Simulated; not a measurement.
Consider C2H9AlO.

Input

```
crystal:
  periodic: [false, false, false]
  atoms:
    - {symbol: Al, position_ang: [-0.942571, -0.281012, 0.876731]}
    - {symbol: O, position_ang: [0.531904, 0.780087, 0.461761]}
    - {symbol: C, position_ang: [0.529525, 1.867576, -0.443184]}
    - {symbol: H, position_ang: [-1.025415, -0.701404, 2.400839]}
    - {symbol: H, position_ang: [-2.210090, 0.175417, 0.033369]}
    - {symbol: H, position_ang: [0.617918, -0.319630, -0.009956]}
    - {symbol: C, position_ang: [0.204237, -1.712166, -0.205149]}
    - {symbol: H, position_ang: [1.558449, 2.153258, -0.671030]}
    - {symbol: H, position_ang: [0.020686, 2.719625, 0.012602]}
    - {symbol: H, position_ang: [0.011387, 1.614954, -1.374605]}
    - {symbol: H, position_ang: [0.981176, -2.264008, 0.326649]}
    - {symbol: H, position_ang: [-0.709403, -2.325610, -0.133132]}
    - {symbol: H, position_ang: [0.432197, -1.707188, -1.274894]}
basis:
  gaussian: {orbitals: def2-TZVPP}
hamiltonian: {xc: pbe0, dispersion: d4}
output: {orbitals: {seedname: orbitals}}
```

Command:

```sh
dft run in.yaml --threads 4 --pin off --events-out ev --progress --plain --max-ram 9574MiB
```

A transition-state structure; geometry: PBE0-D4/def2-TZVP.

Level of theory: RKS PBE0-D4/def2-TZVPP.

> What will maps of the electron density and electron localisation function show?

Al–O (1.86 Å): ρ is about 0.62 e/Å³ halfway; the ELF peaks at about 0.90 in the valence shell of O, 0.6 Å from its nucleus, and is about 0.50 at the midpoint.
C–Al (2.13 Å): ρ is about 0.5 e/Å³ halfway; the ELF peaks at about 0.90 between the atoms, as expected for a shared but strongly polarised pair.
C–H (1.10 Å): ρ at the midpoint is about 1.9 e/Å³; the ELF climbs to about 1 towards the hydrogen, as it does in any bond to H: an ordinary covalent bond to hydrogen.
O–H (1.20 Å): ρ at the midpoint is about 2.3 e/Å³; the ELF climbs to about 0.90 towards the hydrogen.

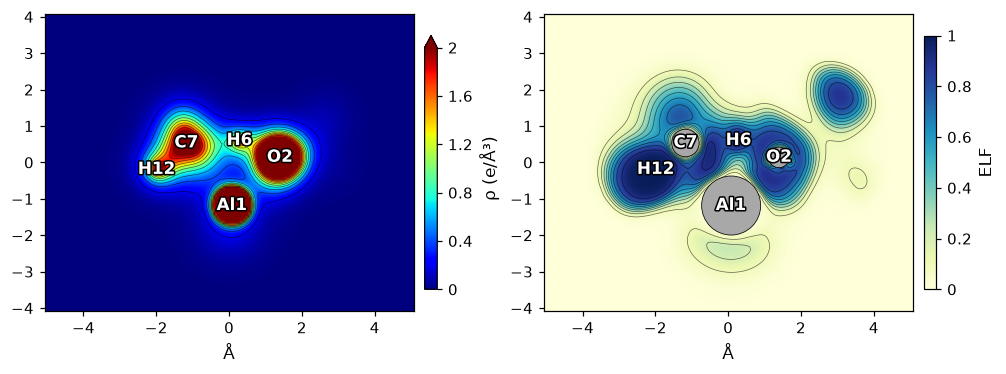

Computed electron density and electron localisation function on the plane of atoms O2, Al1 and H6, in this order. Grey discs cover the atomic cores in the ELF map. 

A run of the PBE0-D4/def2-TZVPP calculation behind this (13 atoms in its input) took 4.3 s on 4 threads of Arm Neoverse N1. The host was shared, and the program was a development build.
